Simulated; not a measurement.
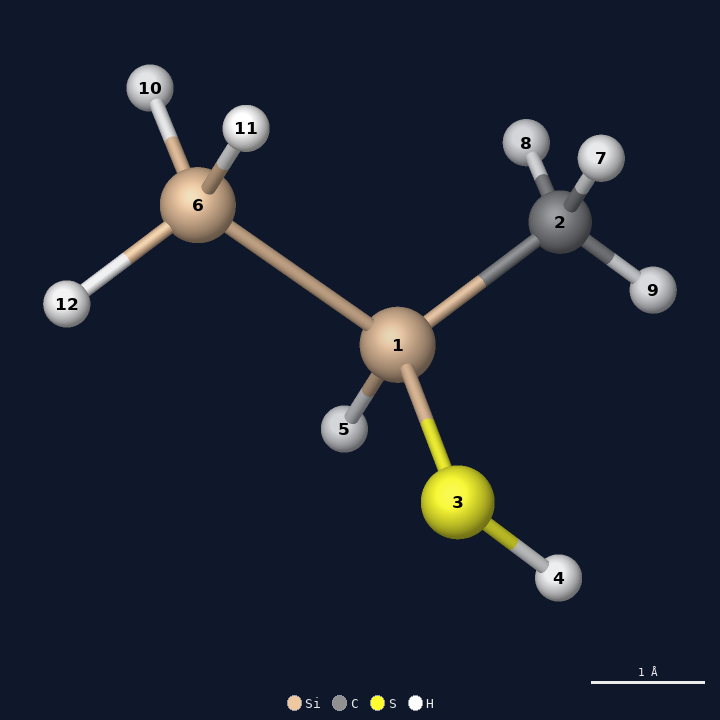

Atoms carry their numbers in the input. The computed structure is the end point of a PBE0-D4/def2-TZVP optimisation.

Question: What is the geometry at C2?

Answer: C2 has 4 neighbours (Si1 at 1.87, H7 at 1.09, H8 at 1.09, H9 at 1.09 Å); the arrangement is tetrahedral.

Question: How are the neighbours of atom 3 arranged?

Answer: S3 has 2 neighbours (Si1 at 2.15, H4 at 1.34 Å); the arrangement is bent.

Question: How are the neighbours of atom 6 arranged?

Answer: Si6 has 4 neighbours (Si1 at 2.34, H10 at 1.49, H11 at 1.49, H12 at 1.49 Å); the arrangement is tetrahedral.

Question: Describe the coordination of atom 1.

Answer: Si1 has 4 neighbours (C2 at 1.87, S3 at 2.15, H5 at 1.49, Si6 at 2.34 Å); the arrangement is tetrahedral.

Timing: the PBE0-D4/def2-TZVP run behind this (12 atoms in its input) took 66 s of wall time on 4 threads of Arm Neoverse V2. The host was shared with other jobs. The program was a development build.
